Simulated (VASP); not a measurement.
# States at the surface and inside: Ag(100)

A slab of 7 layers with Ag(100) faces, not relaxed. Calculated in VASP with the PBE functional (a plane-wave cutoff of 350 eV and 9 × 9 × 1 k-points). The map gives each layer's density of states an atom. Energies come in steps of 0.2 eV.

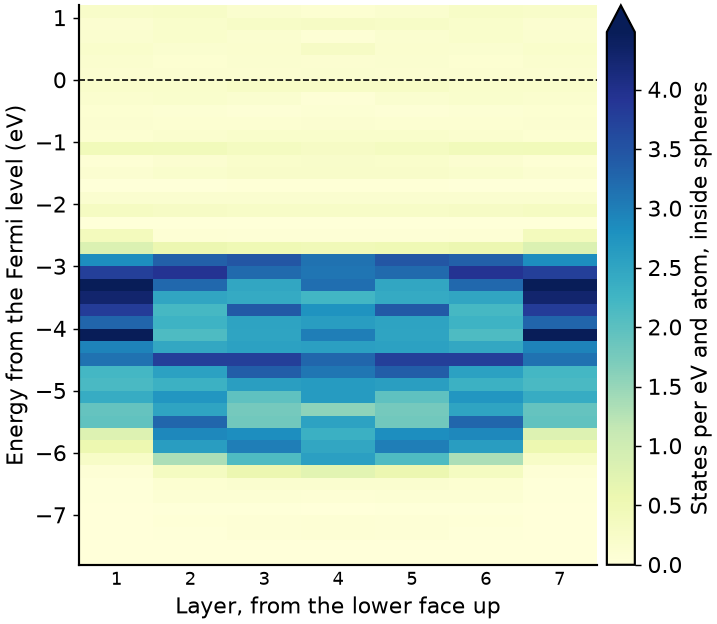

The filled d band is narrower in the outermost layers, with a standard deviation of 0.8 eV against 1.0 eV in the middle. The centre of the filled d band lies 0.4 eV higher in the outermost layers. The run leaves out spin–orbit coupling, which splits some of these bands by up to a few tenths of an eV.

The run (VASP, SCF, PBE, Ag, 7 atoms, k-mesh 9×9×1, cutoff 350 eV) took 13 s on 4 MPI ranks of Intel Xeon 6975P-C (Granite Rapids), shared host.
